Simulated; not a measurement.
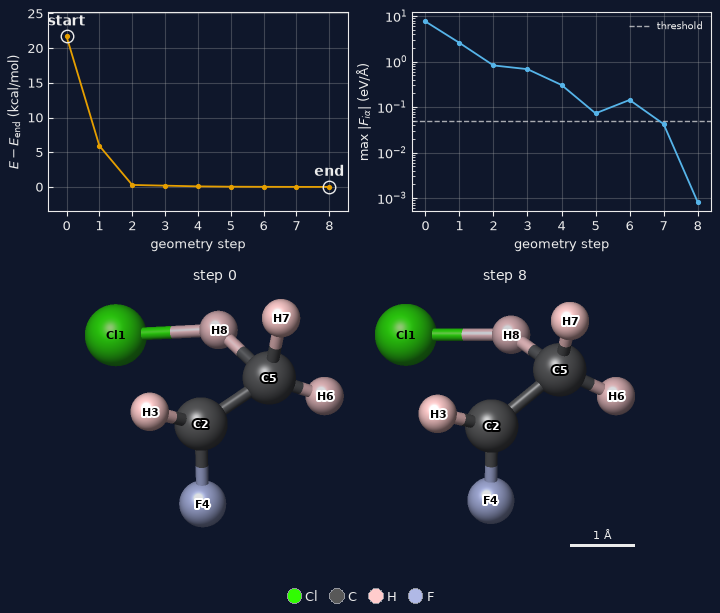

First and last geometry of a saddle-point search of C2H4ClF, with the history of the run. A ball-and-stick model, seen at a tilt.

Theory: RKS PBE0-D4/def2-SVP.

The input:
```yaml
crystal:
  periodic: [false, false, false]
  atoms:
    - {symbol: Cl, position_ang: [-0.020325, -1.974926, 1.172269]}
    - {symbol: C, position_ang: [-0.136344, -0.184821, -0.724245]}
    - {symbol: H, position_ang: [0.638844, -0.745253, -1.296395]}
    - {symbol: F, position_ang: [-1.432651, -0.305178, -1.157946]}
    - {symbol: C, position_ang: [0.043953, 0.762972, 0.164173]}
    - {symbol: H, position_ang: [-0.624111, 1.466883, 0.482800]}
    - {symbol: H, position_ang: [1.242809, 1.164939, 0.244310]}
    - {symbol: H, position_ang: [0.227224, -0.228297, 1.055057]}
basis:
  gaussian: {orbitals: def2-SVP}
hamiltonian: {xc: pbe0, dispersion: d4}
saddle:
  f_tol: 0.05
  max_steps: 40
  mode_guess:
    - [0.0652, 0.2397, 0.3525]
    - [0.0568, 0.3886, -0.2178]
    - [-0.0062, 0.0497, 0.0441]
    - [-0.0277, -0.0540, 0.0647]
    - [-0.0080, 0.1132, -0.2649]
    - [-0.0123, -0.0014, 0.0542]
    - [0.0332, -0.0441, 0.0876]
    - [-0.1010, -0.6917, -0.1205]
```

Launched with:
```bash
dft run in.yaml --threads 2 --pin off --events-out ev --progress --plain --max-ram 4352MiB
```

Question: Read the history and describe the run.

Answer: It converged. Over 8 geometry steps the energy falls by 21.7 kcal/mol. The largest force component goes from 7.7 to 0.00082 eV/Å. C5 moves most after the best rigid fit: 0.13 Å. Largest moves by element: C 0.13 Å, H 0.09 Å, Cl 0.07 Å, F 0.07 Å. Among the contacts that change: C5–H7 1.267 → 1.094 Å, C2–C5 1.312 → 1.398 Å, C2–F4 1.372 → 1.288 Å, C5–H8 1.345 → 1.267 Å. Bond angles that change, for instance: C2–C5–H6 128.3° → 116.6°, H7–C5–H8 93.6° → 105.0°, F4–C2–C5 114.0° → 120.7°. The run took 120 s on 2 threads of Arm Neoverse N1, on a shared host.

```json
{"step": "0", "E − E(0), kcal/mol": "0.00", "largest force component, eV/Å": "7.6619"}
{"step": "1", "E − E(0), kcal/mol": "-15.76", "largest force component, eV/Å": "2.5900"}
{"step": "2", "E − E(0), kcal/mol": "-21.40", "largest force component, eV/Å": "0.8265"}
{"step": "3", "E − E(0), kcal/mol": "-21.50", "largest force component, eV/Å": "0.6842"}
{"step": "4", "E − E(0), kcal/mol": "-21.61", "largest force component, eV/Å": "0.3074"}
{"step": "5", "E − E(0), kcal/mol": "-21.65", "largest force component, eV/Å": "0.0731"}
{"step": "6", "E − E(0), kcal/mol": "-21.67", "largest force component, eV/Å": "0.1439"}
{"step": "7", "E − E(0), kcal/mol": "-21.68", "largest force component, eV/Å": "0.0426"}
{"step": "8", "E − E(0), kcal/mol": "-21.68", "largest force component, eV/Å": "0.0008"}
```
